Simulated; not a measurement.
Single-point calculation, with input and output: Pt

- system: Pt (3 atoms in the cell)
- method: DFT, PBE, plane waves, PAW, no spin polarisation

The structure was built on a prototype by a generator; it need not be a known phase. Figures and captions count atoms from 1; the log counts them from 0 in places.

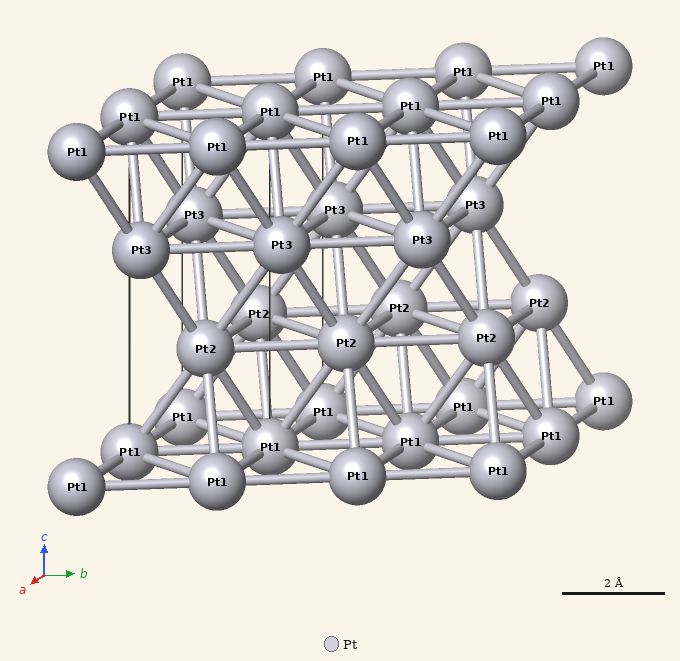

**Figure 1.** The structure (ball-and-stick view of the cell of the calculation, repeated 2 × 3 × 1, seen slightly off an axis; atoms are numbered from 1 in the order of the input). Near neighbours in the crystal (not all of them lie inside the picture): Pt has 12 Pt at 2.81 Å.

The input:
```yaml
crystal:
  lattice:
    - [2.8068934731, 0.0, 0.0]
    - [-1.4034467365, 2.4308410534, 0.0]
    - [0.0, 0.0, 6.8784702196]
  atoms:
    - { symbol: Pt, position: [0.0, 0.0, 0.0] }
    - { symbol: Pt, position: [0.3333333333, 0.6666666667, 0.3333333333] }
    - { symbol: Pt, position: [0.6666666667, 0.3333333333, 0.6666666667] }
basis:
  ecutwfc: 420
kpoints:
  mp_grid: { grid: [18, 18, 7] }
hamiltonian:
  xc: pbe
scf:
  occupations: { method: gaussian, width: 0.1 }
  lower_state_search: "off"
output:
  forces: true
  eigenvalues: true
  stress: true
```

Launch command:
```bash
dft run input.yaml --threads 1 --pin off --max-ram 2560MiB --backend cpu --events-out ev --progress --plain --runs-dir out
```

What the program printed:
```
Engine: dft, x86_64-unknown-linux-gnu
Pseudopotentials: kind: paw
Pseudopotential: Pt, paw, valence charge 18, recommended cutoff 420 eV (normal), Pt.paw
Functional definition: PBE
  parameter kappa = 0.804
  parameter beta = 0.06672455060314922
  exchange = pbe_x(kappa = kappa, mu = beta*pi^2/3)
  correlation = pbe_c(beta = beta)
Crystal: 3 atoms, lattice volume = 46.933 Å³
Basis set: ecut = 420 eV, 947 PW (Γ), exchange–correlation on 40×40×96 points (8 copies of the dense FFT grid, shifted against one another)
Bands: 33, of which v1, the nominal top of the filled ones, is band 27 counted from 1 (26 counted from 0)
Symmetry: 36 space group operations
Space group: R-3m (ITA 166), of the structure as read, at distance tolerance 3.6e-5 Å
k-points: 229 of 2268
Non-local potential: Pt, projectors of the file, l = 0: 3, l = 1: 2, l = 2: 2, l = 3: 1
PAW form: soft (Blöchl's): semilocal exchange-correlation on the pseudo side does not see the compensation charge
PAW one-centre angular grid: Pt, 590 points (default); XC on 64 Gauss nodes
Initial density: superposition of atomic densities (neutral atoms: chi_scale 0, normalization atom), corrected by the library's trained network
Initial wavefunctions: pseudopotential atomic-orbital guess
Functional: x = pbe(κ = 0.804, μ = 0.2195149727645171), c = pbe(β = 0.06672455060314922)
SCF iter   1: F=—  HF=-37569.050010 eV  |F-HF|=—  |Δ(HF+E_count)|=         —  Δρ=3.42e-3  dr2=9.24e-4  ethr=1.77e-3  ⟨swp⟩=5.2  Hψ=26299  notcnv=0
preconditioner: auto → Kerker (q_TF=auto, 2.793 Å⁻¹)  [metal: Δε(μ)=0.001 eV  Ē_g=9.131 eV  σ=0.100 eV  W_gap=0.01  n_scr=24 (ndim 8)  ℏωp=29.7 eV  f_vac=0.000  D(μ)=6.44/eV (n_scr^D=94)]
SCF iter   2: F=—  HF=-37569.053494 eV  |F-HF|=—  |Δ(HF+E_count)|=   3.48e-3  Δρ=1.89e-3  dr2=2.94e-4  ethr=1.71e-6  ⟨swp⟩=2.8  Hψ=15647  notcnv=0
SCF iter   3: F=—  HF=-37569.053997 eV  |F-HF|=—  |Δ(HF+E_count)|=   5.03e-4  Δρ=1.25e-4  dr2=2.52e-6  ethr=5.45e-7  ⟨swp⟩=2.0  Hψ=10619  notcnv=0
SCF iter   4: F=—  HF=-37569.053978 eV  |F-HF|=—  |Δ(HF+E_count)|=   1.97e-5  Δρ=5.18e-5  dr2=6.12e-7  ethr=4.66e-9  ⟨swp⟩=1.7  Hψ=9324  notcnv=0
iter 5 did not close the SCF: its close was put off for the readings that it lacked (scf_convergence_deferred on its scf_iter line)
SCF iter   5: F=-37569.053978 eV  HF=-37569.053978 eV  |F-HF|=1.11e-9  |Δ(HF+E_count)|=   2.93e-7  Δρ=8.64e-6  dr2=3.29e-8  ethr=1.13e-9  ⟨swp⟩=2.0  Hψ=9345  notcnv=0
SCF iter   6: F=-37569.053978 eV  HF=-37569.053978 eV  |F-HF|=3.27e-10  |Δ(HF+E_count)|=   1.46e-9  Δρ=2.43e-6  dr2=1.97e-9  ethr=6.10e-11  ⟨swp⟩=3.8  Hψ=25653  notcnv=0
SCF 1 converged in 6 iterations: F = -37569.053978 eV  dr2 = 1.97e-9
  greatest PAW one-centre occupation: 1.000 electrons in one spin orbital (limit 2), on the Pt atom at site 2 (counted from 0), in its partial waves of l = 0
```

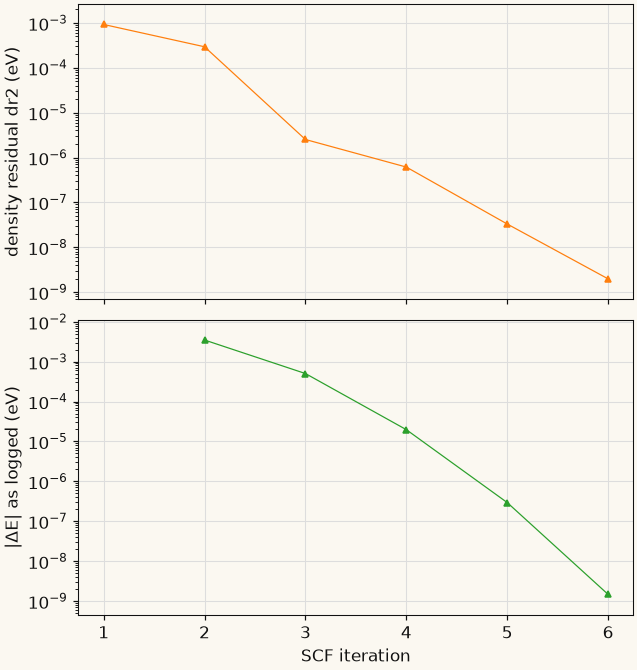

**Figure 2.** Convergence of the self-consistent field: density residual dr2 and size of the energy change against the SCF iteration. The residual falls at every step.

```
SCF converged after 6 iterations
Free energy (F): -37569.053978 eV
Harris-Foulkes:  -37569.053978 eV  (|F-HF|=3.27e-10)
Internal energy: -37569.021733 eV  (E = F + TS)
E sigma→0 (E₀):  -37569.037856 eV
Entropy (-TS):   -0.032245 eV (-10.748 meV/atom)
Fermi energy:    22.284120 eV
--- Per-component energies (eV) ---
  E_band       = -436.038168
  E_kinetic    = 1911.024642
  E_local      = -4528.462823  (includes V_loc(G=0)·N_el)
  E_nonlocal   = 599.413697
  E_hartree    = 1677.318402
  E_xc         = -784.801690
  E_vxc        = -907.803167  (∫ρ·V_xc dr)
  E_paw        = -28361.679763  (= ΣΔE_a)
  E_vpaw       = -864.847351  (= ΣTr[D̂ρ^β])
  E_aug_tail   = 0.000611  (compensation charges beyond the density's cutoff)
  E_ewald      = -8081.834809
  E_smearing   = -0.032245  (= −TS)
  E_closure    = 0.000000  (closes the sum)
  Σ components = -37569.053978   (vs F -37569.053978, Δ=0.00e0)
--- Forces (eV/Å), atoms counted from 1 ---
  atom   1  Pt     0.00000000     0.00000000    -0.00000000
  atom   2  Pt     0.00000000     0.00000000     0.00000000
  atom   3  Pt     0.00000000    -0.00000000     0.00000000
  max |Σ_I F_I| component: 2.05e-27 eV/Å
--- Stress (GPa, compression-positive) ---
       -0.006035       0.000000       0.000000
        0.000000      -0.006035       0.000000
        0.000000       0.000000       0.006804
  P = ⅓ Tr σ = -0.0018 GPa (-0.018 kbar)
--- Band table (eV; the first three rows and the last of 229) ---
  k-point 0: bands = ["-76.0893", "-76.0686", "-76.0686", "-30.4140", "-30.4140", "-30.1521", "-30.1521", "-30.1521", "-30.1521", "-30.1067", "-30.1067", "-30.1033", "12.4572", "15.1254", "15.1254", "18.7009", "18.7049", "18.7049", "18.8905", "18.8905", "18.8905", "18.8905", "19.1926", "19.1926", "20.7380", "20.7380", "21.5064", "21.5064", "21.5064", "21.5064", "32.3320", "32.3320", "36.9929"]
  k-point 1: bands = ["-76.0887", "-76.0724", "-76.0653", "-30.4613", "-30.3573", "-30.1591", "-30.1591", "-30.1437", "-30.1437", "-30.1127", "-30.1080", "-30.1080", "12.5459", "14.8073", "15.2680", "18.5985", "18.6622", "18.7399", "18.7399", "18.7808", "18.7808", "18.9995", "18.9995", "20.0808", "20.7188", "20.7188", "21.1471", "21.1471", "21.8592", "21.8592", "30.5820", "34.0956", "37.1263"]
  k-point 2: bands = ["-76.0869", "-76.0765", "-76.0630", "-30.4953", "-30.2962", "-30.1642", "-30.1642", "-30.1399", "-30.1347", "-30.1347", "-30.1119", "-30.1119", "12.8062", "14.3134", "15.3101", "18.3394", "18.5584", "18.6958", "18.6958", "18.8352", "18.8352", "19.0680", "19.0680", "20.6731", "20.6731", "20.8518", "20.8518", "21.0761", "22.1406", "22.1406", "29.0262", "35.7654", "36.7679"]
  k-point 228: bands = ["-76.0547", "-76.0547", "-76.0547", "-30.4281", "-30.4281", "-30.4281", "-30.3305", "-30.3305", "-30.3305", "-30.2235", "-30.2235", "-30.2235", "17.1412", "17.1412", "17.1412", "17.3950", "17.3950", "17.3950", "18.4642", "18.4642", "18.4642", "20.3037", "20.3037", "20.3037", "22.1380", "22.1380", "22.1380", "27.5227", "27.5227", "27.5227", "28.4317", "28.4317", "28.4317"]
```

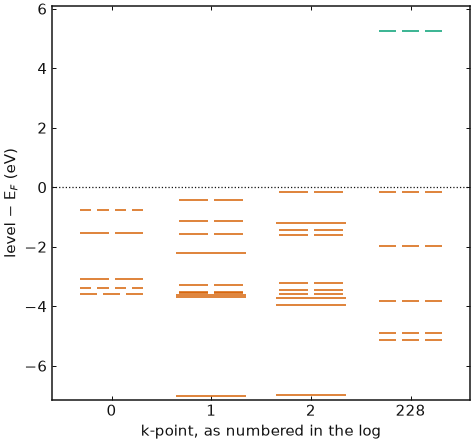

**Figure 3.** Kohn–Sham levels near the Fermi level (dotted) at the few k-points that the log prints; levels within 0.02 eV of each other stand side by side. The system is metallic on the full mesh.

Key numbers:

- outcome: converged
- space group (tolerance 0.01 Å): Fm-3m (225)
- electrons treated: 54
- free energy: −37569.0540 eV
- Fermi energy: 22.284 eV
- gap on the k-point mesh: none (metallic)
- pressure: 0.00 GPa
- largest force (length of the vector): under 0.001 eV/Å
- hardware: 1 thread of Intel Xeon @ 2.50GHz (Skylake/Cascade Lake), 189 GiB of memory available, shared host
- wall time: 38 s
- peak memory: 0.51 GiB

Notes:

Settings chosen away from the usual ones: scf.lower_state_search set to off. Spin–orbit coupling is left out, which matters for Pt.
